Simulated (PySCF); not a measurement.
# Run report: OF2 (charge +2), geometry relaxation

- system: OF2, charge +2
- method: HF/6-31G*, RHF (PySCF 2.14.0)

The atoms were displaced at random from an optimised geometry. The geometry is that of the parent species in another charge or spin state. Figures and captions count atoms from 1; the log counts them from 0 in places.

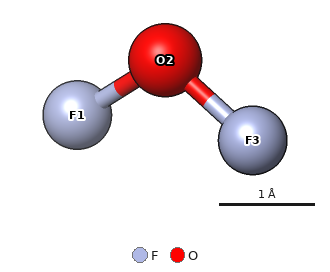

**Figure 1.** The starting structure (ball-and-stick view, seen at a tilt; atoms are numbered from 1 in the order of the input). Bond lengths as drawn: F–O 1.29 Å.

### The input (input.py)
```python
from pyscf import gto, symm
from pyscf.hessian import thermo
from pyscf.geomopt.geometric_solver import kernel as optimise

mol = gto.Mole()
mol.atom = '''
F      1.746128    -0.592803     0.945366
O     -0.007689     0.905366     0.131835
F     -1.780681    -0.357069    -0.971166
'''
mol.unit = 'bohr'
mol.verbose = 3
mol.basis = '6-31g*'
mol.charge = 2
mol.max_memory = 1860
mol.build()

mf = mol.RHF()
mf.conv_tol = 1e-10
mf = mf.newton()
converged, mol_eq = optimise(mf, maxsteps=80)
print('converged:', converged)
print(mol_eq.tostring())

mf.reset(mol_eq)
mol = mol_eq
mf.kernel()
e_tot = mf.e_tot
print(f'total energy: {e_tot:.8f} hartree')
hess = mf.Hessian().kernel()
modes = thermo.harmonic_analysis(mol, hess)
thermo.dump_normal_mode(mol, modes)
symm.geom.TOLERANCE = 1e-3  # for the symmetry number
th = thermo.thermo(mf, modes['freq_au'], 298.15, 101325)
thermo.dump_thermo(mol, th)
```

Hardware: 1 thread of Arm Neoverse V1, 24 GiB of memory available, shared host.

Launched with:
```bash
OMP_NUM_THREADS=1 python input.py
```

### What the program printed
```
#|     Arguments passed to driver run_optimizer():      |#
customengine              <pyscf.geomopt.geometric_solver.PySCFEngine object>
maxiter                   80
----------------------------------------------------------
Custom engine selected.
Bonds will be generated from interatomic distances less than 1.20 times sum of covalent radii
9 internal coordinates being used (instead of 9 Cartesians)
Internal coordinate system (atoms numbered from 1):
Distance 1-2
Distance 2-3
Angle 1-2-3
Translation-X 1-3
Translation-Y 1-3
Translation-Z 1-3
Rotation-A 1-3
Rotation-B 1-3
Rotation-C 1-3
<class 'geometric.internal.Distance'> : 2
<class 'geometric.internal.Angle'> : 1
<class 'geometric.internal.TranslationX'> : 1
<class 'geometric.internal.TranslationY'> : 1
<class 'geometric.internal.TranslationZ'> : 1
<class 'geometric.internal.RotationA'> : 1
<class 'geometric.internal.RotationB'> : 1
<class 'geometric.internal.RotationC'> : 1
> ===== Optimization Info: ====
> Job type: Energy minimization
> Maximum number of optimization cycles: 80
> Initial / maximum trust radius (Angstrom): 0.100 / 0.300
> Convergence Criteria:
> Will converge when all 5 criteria are reached:
>  |Delta-E| < 1.00e-06
>  RMS-Grad  < 3.00e-04
>  Max-Grad  < 4.50e-04
>  RMS-Disp  < 1.20e-03
>  Max-Disp  < 1.80e-03
> === End Optimization Info ===

Geometry optimization cycle 1
Cartesian coordinates (Angstrom)
 Atom        New coordinates             dX        dY        dZ
   F   0.924011  -0.313698   0.500266    0.000000  0.000000  0.000000
   O  -0.004069   0.479099   0.069764    0.000000  0.000000  0.000000
   F  -0.942296  -0.188953  -0.513919    0.000000  0.000000  0.000000
converged SCF energy = -271.995561980857
--------------- SecondOrderRHF_Scanner gradients ---------------
         x                y                z
0 F     0.0609956127    -0.0539111586     0.0281110754
1 O     0.0014736065     0.1001787763     0.0109324019
2 F    -0.0624692192    -0.0462676177    -0.0390434773
----------------------------------------------
cycle 1: E = -271.995561981  dE = -271.996  norm(grad) = 0.158563
Step    0 : Gradient = 9.155e-02/1.008e-01 (rms/max) Energy = -271.9955619809
Hessian Eigenvalues: 5.00000e-02 5.00000e-02 5.00000e-02 ... 2.50000e-01 6.88037e-01 6.96917e-01

Geometry optimization cycle 2
Cartesian coordinates (Angstrom)
 Atom        New coordinates             dX        dY        dZ
   F   0.880789  -0.295910   0.478284   -0.043222  0.017788 -0.021983
   O  -0.004272   0.449315   0.066643   -0.000203 -0.029784 -0.003121
   F  -0.898870  -0.176956  -0.488815    0.043425  0.011997  0.025103
converged SCF energy = -272.011814138921
--------------- SecondOrderRHF_Scanner gradients ---------------
         x                y                z
0 F     0.0240026749    -0.0243601576     0.0107443329
1 O    -0.0004711392     0.0449391092     0.0042812617
2 F    -0.0235315357    -0.0205789516    -0.0150255947
----------------------------------------------
cycle 2: E = -272.011814139  dE = -0.0162522  norm(grad) = 0.067276
Step    1 : Displace = 4.555e-02/5.165e-02 (rms/max) Trust = 1.000e-01 (=) Grad = 3.884e-02/4.515e-02 (rms/max) E (change) = -272.0118141389 (-1.625e-02) Quality = 1.499
Hessian Eigenvalues: 5.00000e-02 5.00000e-02 5.00000e-02 ... 2.39309e-01 4.26585e-01 6.92934e-01

Geometry optimization cycle 3
Cartesian coordinates (Angstrom)
 Atom        New coordinates             dX        dY        dZ
   F   0.862025  -0.276822   0.469889   -0.018764  0.019089 -0.008395
   O  -0.003934   0.414081   0.063269    0.000338 -0.035234 -0.003374
   F  -0.880445  -0.160811  -0.477047    0.018426  0.016145  0.011769
converged SCF energy = -272.012671138146
--------------- SecondOrderRHF_Scanner gradients ---------------
         x                y                z
0 F    -0.0195026291     0.0207160739    -0.0086367200
1 O    -0.0009286441    -0.0392105978    -0.0044725965
2 F     0.0204312732     0.0184945239     0.0131093165
----------------------------------------------
cycle 3: E = -272.012671138  dE = -0.000856999  norm(grad) = 0.0580842
Step    2 : Displace = 3.043e-02/3.540e-02 (rms/max) Trust = 1.414e-01 (+) Grad = 3.353e-02/3.948e-02 (rms/max) E (change) = -272.0126711381 (-8.570e-04) Quality = 0.257
Hessian Eigenvalues: 5.00000e-02 5.00000e-02 5.00000e-02 ... 2.64839e-01 6.87446e-01 7.27570e-01

Geometry optimization cycle 4
Cartesian coordinates (Angstrom)
 Atom        New coordinates             dX        dY        dZ
   F   0.868970  -0.286291   0.472753    0.006945 -0.009469  0.002864
   O  -0.003847   0.432055   0.065133    0.000087  0.017974  0.001864
   F  -0.887476  -0.169316  -0.481774   -0.007031 -0.008505 -0.004728
converged SCF energy = -272.013832143093
--------------- SecondOrderRHF_Scanner gradients ---------------
         x                y                z
0 F     0.0021097077    -0.0026917282     0.0008887394
1 O    -0.0004907219     0.0047373257     0.0002086594
2 F    -0.0016189858    -0.0020455975    -0.0010973988
----------------------------------------------
cycle 4: E = -272.013832143  dE = -0.001161  norm(grad) = 0.00657439
Step    3 : Displace = 1.434e-02/1.807e-02 (rms/max) Trust = 1.414e-01 (=) Grad = 3.796e-03/4.767e-03 (rms/max) E (change) = -272.0138321431 (-1.161e-03) Quality = 0.854
Hessian Eigenvalues: 5.00000e-02 5.00000e-02 5.00000e-02 ... 2.70130e-01 6.92144e-01 7.88193e-01

Geometry optimization cycle 5
Cartesian coordinates (Angstrom)
 Atom        New coordinates             dX        dY        dZ
   F   0.869086  -0.284951   0.472952    0.000117  0.001339  0.000199
   O  -0.003694   0.429483   0.064957    0.000153 -0.002572 -0.000176
   F  -0.887746  -0.168083  -0.481798   -0.000270  0.001233 -0.000024
converged SCF energy = -272.013848906851
--------------- SecondOrderRHF_Scanner gradients ---------------
         x                y                z
0 F     0.0006480939    -0.0001763409     0.0003387460
1 O    -0.0002351691     0.0001056675    -0.0001187071
2 F    -0.0004129248     0.0000706735    -0.0002200389
----------------------------------------------
cycle 5: E = -272.013848907  dE = -1.67638e-05  norm(grad) = 0.000932926
Step    4 : Displace = 1.836e-03/2.583e-03 (rms/max) Trust = 2.000e-01 (+) Grad = 5.386e-04/7.522e-04 (rms/max) E (change) = -272.0138489069 (-1.676e-05) Quality = 1.013
Hessian Eigenvalues: 5.00000e-02 5.00000e-02 5.00000e-02 ... 3.35915e-01 6.11914e-01 7.09398e-01

Geometry optimization cycle 6
Cartesian coordinates (Angstrom)
 Atom        New coordinates             dX        dY        dZ
   F   0.867964  -0.285096   0.472320   -0.001122 -0.000145 -0.000632
   O  -0.003596   0.429994   0.065063    0.000098  0.000511  0.000105
   F  -0.886721  -0.168449  -0.481272    0.001025 -0.000366  0.000527
converged SCF energy = -272.013849052424
--------------- SecondOrderRHF_Scanner gradients ---------------
         x                y                z
0 F    -0.0004621866     0.0000442177    -0.0002498143
1 O    -0.0000692735    -0.0000737472    -0.0000455634
2 F     0.0005314601     0.0000295295     0.0002953777
----------------------------------------------
cycle 6: E = -272.013849052  dE = -1.45573e-07  norm(grad) = 0.000812934
Step    5 : Displace = 1.068e-03/1.297e-03 (rms/max) Trust = 2.828e-01 (+) Grad = 4.693e-04/6.087e-04 (rms/max) E (change) = -272.0138490524 (-1.456e-07) Quality = 0.105
Hessian Eigenvalues: 5.00000e-02 5.00000e-02 5.00000e-02 ... 4.97435e-01 6.53607e-01 8.50624e-01

Geometry optimization cycle 7
Cartesian coordinates (Angstrom)
 Atom        New coordinates             dX        dY        dZ
   F   0.868479  -0.285002   0.472613    0.000515  0.000094  0.000293
   O  -0.003595   0.429740   0.065038    0.000002 -0.000254 -0.000025
   F  -0.887237  -0.168289  -0.481540   -0.000516  0.000160 -0.000268
converged SCF energy = -272.013849658457
--------------- SecondOrderRHF_Scanner gradients ---------------
         x                y                z
0 F     0.0000251152    -0.0000211820     0.0000116775
1 O    -0.0000627961    -0.0000037378    -0.0000349263
2 F     0.0000376809     0.0000249198     0.0000232487
----------------------------------------------
cycle 7: E = -272.013849658  dE = -6.06033e-07  norm(grad) = 9.4733e-05
```

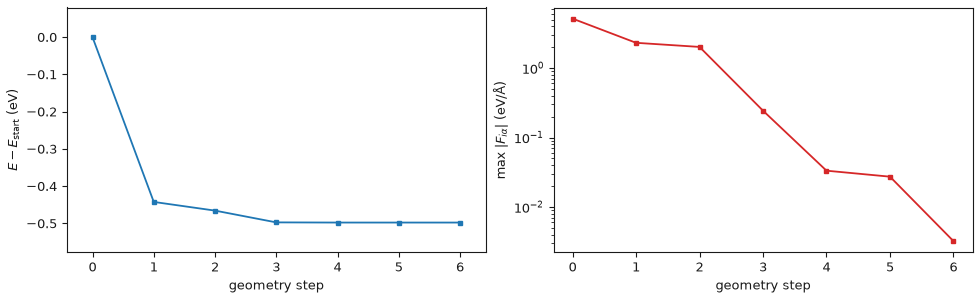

**Figure 2.** Progress of the relaxation, step by step (steps are counted from 0).

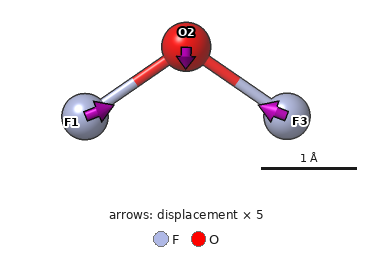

**Figure 3.** The starting structure with the displacements as pink arrows, magnified 5 times (ball-and-stick view, seen on its broad side). The two geometries are laid on each other by the best rigid fit. After 6 geometry steps the energy has fallen by 0.498 eV. Largest force component: 5.2 eV/Å at the start, 0.0032 eV/Å at the end. The atom that moves furthest after the best rigid fit is F1 (0.068 Å). Largest moves by element: F 0.068 Å, O 0.050 Å. Distances before and after: F1–O2 1.294 → 1.199 Å. Among the angles that change: F1–O2–F3 110.8° → 113.2°. (Atoms are counted from 1 in the order of the input.)

```
Step    6 : Displace = 5.126e-04/6.031e-04 (rms/max) Trust = 5.341e-04 (-) Grad = 5.469e-05/7.195e-05 (rms/max) E (change) = -272.0138496585 (-6.060e-07) Quality = 1.009
Hessian Eigenvalues: 5.00000e-02 5.00000e-02 5.00000e-02 ... 4.97435e-01 6.53607e-01 8.50624e-01
Converged! =D

converged: True
F           0.86847857       -0.28500242        0.47261298
O          -0.00359472        0.42974009        0.06503789
F          -0.88723735       -0.16828924       -0.48153956
converged SCF energy = -272.013849658456
total energy: -272.01384966 hartree
Mode                                 0                   1                   2
Irrep
Freq [cm^-1]                      729.9832           1207.7927           1401.1032
Reduced mass [au]                  18.3317             17.0105             17.3413
Force const [Dyne/A]                5.7555             14.6202             20.0573
Char temp [K]                    1050.2834           1737.7447           2015.8756
Normal mode                   x     y     z       x     y     z       x     y     z
       0   F                 0.12  0.04  0.07    0.07 -0.06  0.03    0.07 -0.08  0.03
       1   O                -0.00 -0.11 -0.01   -0.17  0.01 -0.09    0.00  0.18  0.02
       2   F                -0.12  0.05 -0.06    0.07  0.05  0.05   -0.08 -0.07 -0.05
temperature 298.1500 [K]
pressure 101325.00 [Pa]
Rotational constants [GHz] 103.02519 13.27876 11.76269
Symmetry number 2
Zero-point energy (ZPE) 0.00761 [Eh]   19970.932 [J/mol]
                           tot       elec      trans        rot        vib
Entropy [J/mol/K]       240.008      0.000    158.494     80.132      1.382
Cv [J/mol/K]             29.454      0.000     12.472     12.472      4.511
Cp [J/mol/K]             37.769      0.000     20.786     12.472      4.511
Internal energy [J/mol]                      3718.434   3718.434  20298.634
Internal energy [Eh]   -272.00329  -272.01385
Enthalpy [J/mol]                             6197.391   3718.434  20298.634
Enthalpy [Eh]          -272.00234
Gibbs free energy [J/mol]                  -41057.663 -20172.864  19886.473
Gibbs free energy [Eh] -272.02960
```

### Trajectory as extended XYZ (Å, eV, eV/Å), 7 frames, from step=0 to step=6
```
3
Properties=species:S:1:pos:R:3:forces:R:3 step=0 energy=-7401.37629
F     0.9240   -0.3137    0.5003   -3.1365   2.7722  -1.4455
O    -0.0041    0.4791    0.0698   -0.0758  -5.1514  -0.5622
F    -0.9423   -0.1890   -0.5139    3.2123   2.3792   2.0077
3
Properties=species:S:1:pos:R:3:forces:R:3 step=1 energy=-7401.81854
F     0.8808   -0.2959    0.4783   -1.2343   1.2527  -0.5525
O    -0.0043    0.4493    0.0666    0.0242  -2.3109  -0.2202
F    -0.8989   -0.1770   -0.4888    1.2100   1.0582   0.7726
3
Properties=species:S:1:pos:R:3:forces:R:3 step=2 energy=-7401.84186
F     0.8620   -0.2768    0.4699    1.0029  -1.0653   0.4441
O    -0.0039    0.4141    0.0633    0.0478   2.0163   0.2300
F    -0.8804   -0.1608   -0.4770   -1.0506  -0.9510  -0.6741
3
Properties=species:S:1:pos:R:3:forces:R:3 step=3 energy=-7401.87345
F     0.8690   -0.2863    0.4728   -0.1085   0.1384  -0.0457
O    -0.0038    0.4321    0.0651    0.0252  -0.2436  -0.0107
F    -0.8875   -0.1693   -0.4818    0.0833   0.1052   0.0564
3
Properties=species:S:1:pos:R:3:forces:R:3 step=4 energy=-7401.87391
F     0.8691   -0.2850    0.4730   -0.0333   0.0091  -0.0174
O    -0.0037    0.4295    0.0650    0.0121  -0.0054   0.0061
F    -0.8877   -0.1681   -0.4818    0.0212  -0.0036   0.0113
3
Properties=species:S:1:pos:R:3:forces:R:3 step=5 energy=-7401.87391
F     0.8680   -0.2851    0.4723    0.0238  -0.0023   0.0128
O    -0.0036    0.4300    0.0651    0.0036   0.0038   0.0023
F    -0.8867   -0.1684   -0.4813   -0.0273  -0.0015  -0.0152
3
Properties=species:S:1:pos:R:3:forces:R:3 step=6 energy=-7401.87393
F     0.8685   -0.2850    0.4726   -0.0013   0.0011  -0.0006
O    -0.0036    0.4297    0.0650    0.0032   0.0002   0.0018
F    -0.8872   -0.1683   -0.4815   -0.0019  -0.0013  -0.0012
```

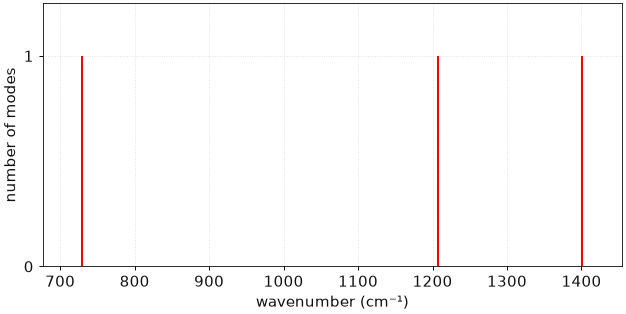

**Figure 4.** Harmonic vibrational wavenumbers from the force constants; neighbouring modes closer than 3 cm⁻¹ are counted in one stick. 3 modes from 730 to 1401 cm⁻¹, none imaginary.

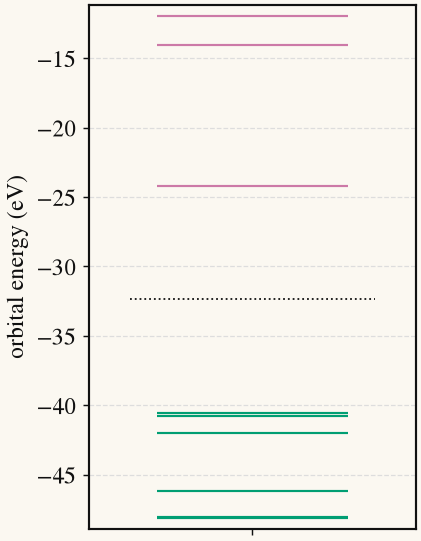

**Figure 5.** Orbital energies near the frontier; the dotted line parts filled from empty levels, and levels within 0.02 eV of each other stand side by side. Highest filled −40.54 eV, lowest empty −24.18 eV, 16.36 eV apart.

### Results in brief

```json
{"quantity": "outcome", "value": "converged"}
{"quantity": "total energy", "value": "−272.013850 hartree"}
{"quantity": "basis functions", "value": "42"}
{"quantity": "HOMO", "value": "−40.54 eV"}
{"quantity": "LUMO", "value": "−24.18 eV"}
{"quantity": "zero-point energy", "value": "0.007607 hartree"}
{"quantity": "wavenumbers, lowest and highest", "value": "730 and 1401 cm⁻¹"}
{"quantity": "wall time", "value": "8.1 s"}
{"quantity": "peak memory", "value": "0.14 GiB"}
```

### Remarks

The record of the run, not the program, notes: dipole of an ion depends on the origin.
